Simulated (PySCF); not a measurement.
## NMR shielding calculation of C₃H₇FOSi

System: C₃H₇FOSi.
Method: GIAO mPW1PW91/def2-SVPD NMR shielding, non-relativistic, gas phase (PySCF 2.14.0).

The geometry comes from this level: GFN2-xTB. It belongs to a series of runs on one base structure; here: mPW1PW91/def2-SVPD; guess huckel; conv 1e-07. Figures and captions count atoms from 1; the log counts them from 0 in places.

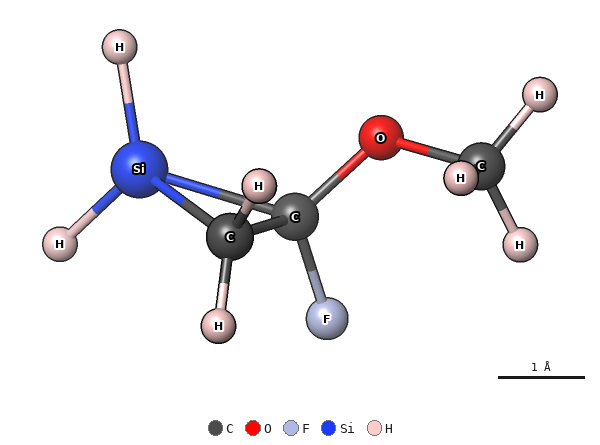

Figure 1. The structure as given in the input (ball-and-stick view, seen at a tilt).

Key numbers

```csv
quantity,value
outcome,converged
total energy,−582.671265 hartree
HOMO,−7.02 eV
LUMO,−0.16 eV
dipole moment,1.89 D
"isotropic shielding, C",83.8 to 189.3 ppm
"isotropic shielding, O",270.9 ppm
"isotropic shielding, F",347.0 ppm
"isotropic shielding, Si",527.6 ppm
"isotropic shielding, H",28.0 to 30.9 ppm
hardware,"1 CPU thread, shared host"
wall time,22 s
peak memory,0.74 GiB
```

Notes

Settings noted for this run: mPW1PW91/def2-SVPD; guess huckel; conv 1e-07.

Input file
```
{"job": {"kind": "nmr", "xc": "mPW1PW91", "basis": "def2-SVPD", "pop": true, "scf": {"guess": "huckel", "conv": 1e-07}}, "charge": 0, "multiplicity": 1}
C      1.974906     0.468800     0.103267
O      0.851756     0.073987     0.883113
C     -0.364353     0.351366     0.327100
F     -0.573176     1.725490     0.241186
C     -0.824393    -0.396515    -0.929606
Si    -1.838100    -0.805331     0.615602
H      1.964471    -0.019199    -0.875988
H      2.854095     0.157791     0.662611
H      1.986281     1.553084    -0.034709
H     -1.237623     0.234188    -1.704995
H     -0.113910    -1.110426    -1.324524
H     -1.543229    -2.050237     1.293364
H     -3.141112    -0.182511     0.725851
```

The first line tells a small driver script what to run in PySCF; the rest is the geometry in Å.

Command:
```bash
OMP_NUM_THREADS=1 python <driver script> task.json out
```

The program's output
```
final grid: 105968 points
cycle   1  E = -578.9523303115  dE =  1.132e+00  |g| = 4.349e+00  |ddm| = 7.926e+00
cycle   2  E = -572.6988985721  dE =  6.253e+00  |g| = 5.252e+00  |ddm| = 1.319e+02
cycle   3  E = -582.1810621325  dE = -9.482e+00  |g| = 1.286e+00  |ddm| = 1.324e+02
cycle   4  E = -582.4866287274  dE = -3.056e-01  |g| = 8.539e-01  |ddm| = 3.334e+00
cycle   5  E = -582.6667025667  dE = -1.801e-01  |g| = 1.312e-01  |ddm| = 1.292e+00
cycle   6  E = -582.6704828809  dE = -3.780e-03  |g| = 5.544e-02  |ddm| = 2.349e-01
cycle   7  E = -582.6711907876  dE = -7.079e-04  |g| = 1.760e-02  |ddm| = 9.933e-02
cycle   8  E = -582.6712611944  dE = -7.041e-05  |g| = 4.264e-03  |ddm| = 2.669e-02
cycle   9  E = -582.6712649932  dE = -3.799e-06  |g| = 1.484e-03  |ddm| = 6.599e-03
cycle  10  E = -582.6712653758  dE = -3.826e-07  |g| = 2.965e-04  |ddm| = 1.701e-03
cycle  11  E = -582.6712653959  dE = -2.009e-08  |g| = 8.813e-05  |ddm| = 6.697e-04
converged SCF energy = -582.6712653959

GIAO shielding tensors (ppm)
atom      isotropic    diamagn.    paramagn.     s11        s22        s33       span
  0 C      144.202     246.395    -102.192    116.889    123.952    191.765     74.875
  1 O      270.935     387.381    -116.446    202.442    289.313    321.048    118.606
  2 C       83.778     240.770    -156.992     51.742     66.427    133.165     81.423
  3 F      347.039     473.531    -126.492    237.153    370.785    433.178    196.025
  4 C      189.339     235.419     -46.079    158.720    195.608    213.690     54.970
  5 Si     527.581     880.121    -352.540    449.514    473.664    659.565    210.050
  6 H       28.382      30.727      -2.345     24.095     27.478     33.574      9.480
  7 H       28.418      27.675       0.744     24.504     26.346     34.405      9.900
  8 H       27.953      26.672       1.281     23.698     26.212     33.949     10.251
  9 H       30.941      30.752       0.189     26.801     27.287     38.735     11.935
 10 H       30.804      31.478      -0.674     26.061     28.448     37.904     11.843
 11 H       28.619      30.502      -1.883     23.811     26.704     35.340     11.529
 12 H       28.446      29.832      -1.387     23.858     26.416     35.062     11.204
```

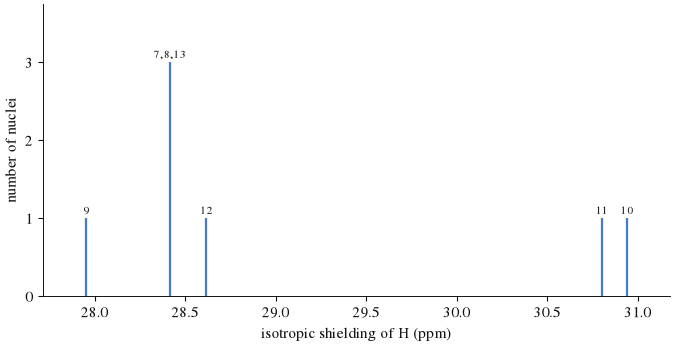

Figure 2. Isotropic shieldings of the hydrogen nuclei in this fixed geometry, labelled by atom number; shielding grows to the right, so chemical shift grows to the left. The least shielded is H9 (28.0 ppm), the most shielded H10 (30.9 ppm).

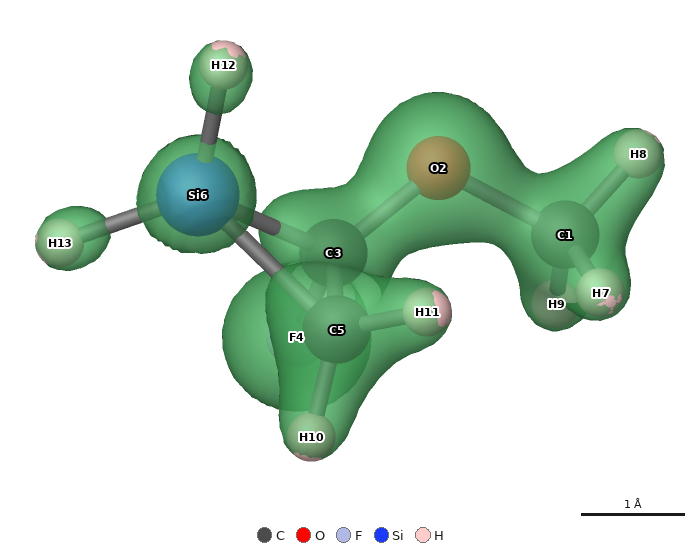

Figure 3. Isosurface of the electron density at 1 e/Å³ (green), seen at a tilt. At this value the surface falls into four separate pieces. It is pinched off along the C–Si (1.89 Å) contacts. On the grid the lowest density along these lines, outside the cores, is 2 e/Å³ (C–O, 1.37 Å), 1.6 e/Å³ (C–F, 1.39 Å), 1.6 e/Å³ (C–C, 1.53 Å) and 0.7 e/Å³ (C–Si, 1.89 Å).

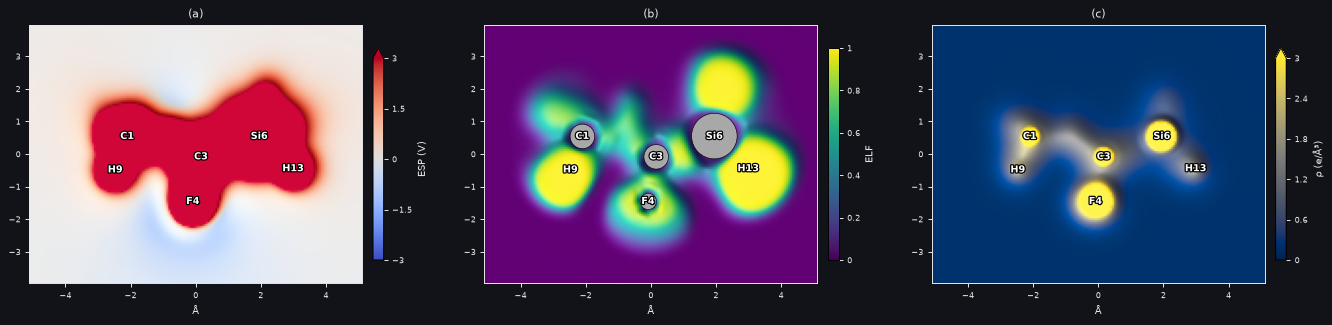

Figure 4. (a) electrostatic potential; (b) ELF; (c) electron density on the plane of atoms C3, Si6 and H13. Grey discs, where drawn, cover atomic cores. The section cuts through C, F, Si and H sites. C–F (1.39 Å): ρ at the midpoint is about 2 e/Å³, with its minimum of 1.6 e/Å³ about 0.5 Å from C; the ELF peaks at about 0.85 between the atoms (a polar covalent bond). C–Si (1.90 Å): ρ at the midpoint is about 0.86 e/Å³; the ELF peaks at about 0.90 between the atoms (a shared electron pair). C–H (1.09 Å): ρ is about 2 e/Å³ halfway; the ELF climbs to about 1 towards the hydrogen, as it does in any bond to H; a covalent bond by its length. Si–H (1.45 Å): ρ is about 0.81 e/Å³ halfway; the ELF climbs to about 1 towards the hydrogen.

Hardware: one thread of Arm Neoverse V2. The machine was shared with other jobs.
